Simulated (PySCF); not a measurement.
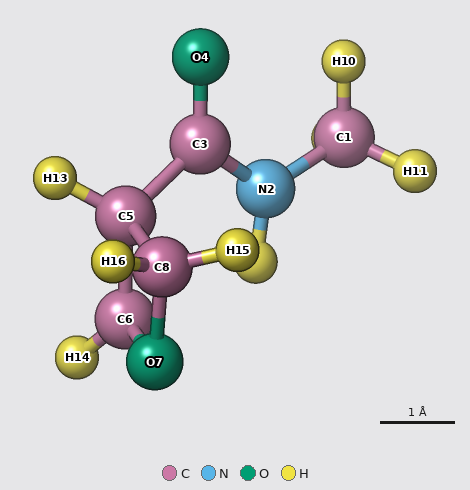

*The structure as given in the input (ball-and-stick view, seen at a tilt; atoms are numbered from 1 in the order of the input).*

Bond lengths as drawn: C–C 1.49 to 1.54 Å, C–H 1.07 to 1.09 Å, C–N 1.34 to 1.44 Å, C–O 1.21 to 1.43 Å and H–N 1.02 Å.

Run report: C5H8NO2, EPR calculation

- system: C5H8NO2, multiplicity 2
- method: UKS B3LYP, pcH-1 on C H N O, non-relativistic, mean-field spin-orbit, GIAO (PySCF 2.14.0)

It belongs to a series of runs on one base structure; here: H removed from sp3 C.

What the program printed
```
UKS, coarse grid
  cycle   1  E = -400.29584006  |g| = 7.24e-01
  cycle   2  E = -399.40489973  |g| = 1.64e+00
  cycle   3  E = -400.46379897  |g| = 2.44e-01
  cycle   4  E = -400.48434753  |g| = 1.23e-01
  cycle   5  E = -400.48923130  |g| = 3.62e-02
  cycle   6  E = -400.48976975  |g| = 9.97e-03
  cycle   7  E = -400.48980744  |g| = 3.15e-03
  cycle   8  E = -400.48981144  |g| = 1.39e-03
  cycle   9  E = -400.48981249  |g| = 4.30e-04
UKS, final grid
  cycle   1  E = -400.48975339  |g| = 5.94e-04
  cycle   2  E = -400.48975319  |g| = 9.74e-04
  cycle   3  E = -400.48975353  |g| = 1.47e-04
  cycle   4  E = -400.48975354  |g| = 3.17e-05
  cycle   5  E = -400.48975354  |g| = 2.44e-05
E = -400.48975354 Eh   <S^2> = 0.7535 (exact 0.7500)
g shifts (ppm)      1          2          3
  rmc          -206       -206       -206
  gc              1         66         49
  oz_so         -87       1658       2861
  total        -292       1519       2704
hyperfine (MHz)  atom isotope    a_iso     a_fc   dipolar eigenvalues
    0   13C      -0.39      -0.39     -0.42     -0.40      0.82
    1   14N       4.12       4.12     -1.78     -1.25      3.03
    2   13C      36.90      36.90     -3.48     -2.75      6.23
    3   17O       0.12       0.12     -2.71      0.73      1.98
    4   13C     -18.84     -18.84     -3.02     -1.34      4.36
    5   13C     161.12     161.12    -69.49    -68.53    138.02
    6   17O     -29.47     -29.47    -80.34     38.72     41.62
    7   13C      -1.74      -1.74     -1.52     -1.41      2.93
    8    1H       0.32       0.32     -1.06     -0.92      1.98
    9    1H       4.56       4.56     -1.00     -0.77      1.77
   10    1H       0.64       0.64     -1.06     -0.93      1.99
   11    1H      -9.34      -9.34    -13.21     -7.95     21.16
   12    1H      71.08      71.08     -4.27     -2.33      6.60
   13    1H      -8.48      -8.48    -31.80     -2.05     33.85
   14    1H       1.11       1.11     -3.77     -2.77      6.54
   15    1H      14.95      14.95     -3.35     -2.75      6.10
```

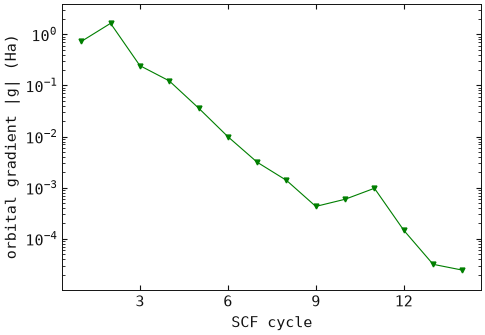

*Convergence of the self-consistent field: orbital gradient |g| against the SCF cycle.*

All cycles printed in the log are drawn one after another.

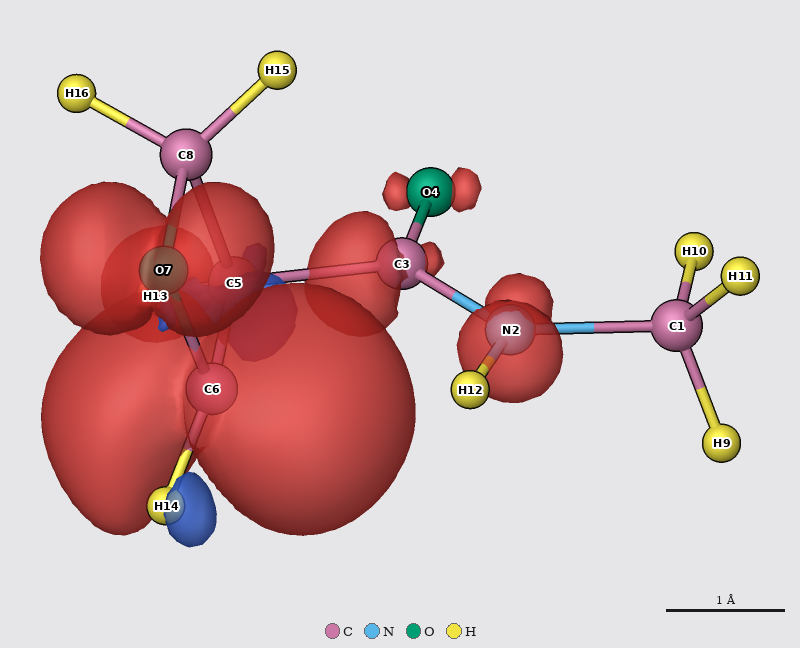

*Isosurfaces of the spin density (α minus β) at +0.015 (red) and −0.015 e/Å³ (blue), seen at a tilt.*

The unpaired spin (1 electron) lies mostly on C6 (about 0.6) and O7 (about 0.2), in electrons by Hirshfeld's partition.

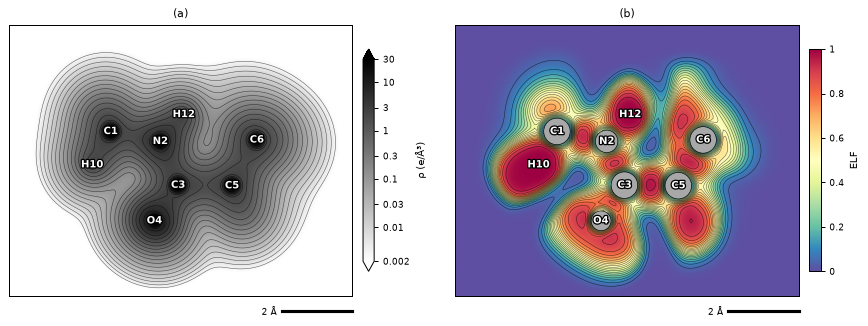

*(a) total electron density; (b) ELF on the plane of atoms N2, C3 and O4. Grey discs, where drawn, cover atomic cores.*

The section cuts through C, N, O and H sites. C–O (1.21 Å): ρ is about 3.3 e/Å³ halfway; the ELF peaks at about 0.85 between the atoms; a multiple bond by its length, whose ELF region spreads away from the axis. N–H (1.02 Å): ρ at the midpoint is about 2.9 e/Å³, with its minimum of 2.3 e/Å³ about 0.7 Å from N; the ELF climbs to about 1 towards the hydrogen, as it does in any bond to H (a covalent bond by its length).

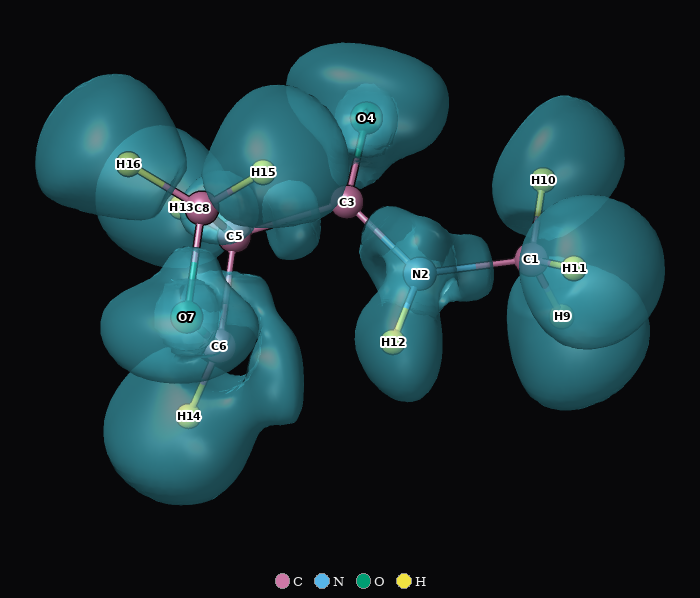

*Isosurface of the electron localisation function at 0.75 (cyan), seen at a tilt. Core shells and regions of very low density are left out.*

Along the contacts the grid gives the following. C–O (1.21 Å): the ELF peaks at about 0.85 between the atoms; a double or triple bond.

This output came from the following input.

Input file
```
{"job": {"kind": "epr", "basis": "pcH-1"}, "charge": 0, "multiplicity": 2}
C      2.430570    -0.736323    -0.291232
N      1.053890    -0.320733    -0.374383
C      0.526045     0.651800     0.388821
O      1.132579     1.269109     1.235841
C     -0.966929     0.873694     0.115028
C     -1.562029     0.169381    -1.056319
O     -2.413570    -0.623471    -0.299931
C     -1.893972    -0.068339     0.911142
H      2.968097    -0.493773    -1.210440
H      2.885708    -0.201522     0.541133
H      2.494177    -1.811037    -0.112096
H      0.444048    -0.738945    -1.069721
H     -1.179662     1.939631     0.235157
H     -1.850253     0.498932    -2.036615
H     -1.396521    -0.821586     1.525319
H     -2.679778     0.422127     1.486886
```

The first line tells a small driver script what to run in PySCF; the rest is the geometry in Å.

Launched with:
```bash
OMP_NUM_THREADS=1 python <driver script> task.json out
```

Results in brief

- outcome: converged
- total energy: −400.489754 hartree
- ⟨S²⟩: 0.753
- isotropic g: 2.0036
- hardware: 1 CPU thread, shared host
- wall time: 77 s
- peak memory: 0.97 GiB

Hardware: one thread of Arm Neoverse V2. The machine was shared with other jobs.
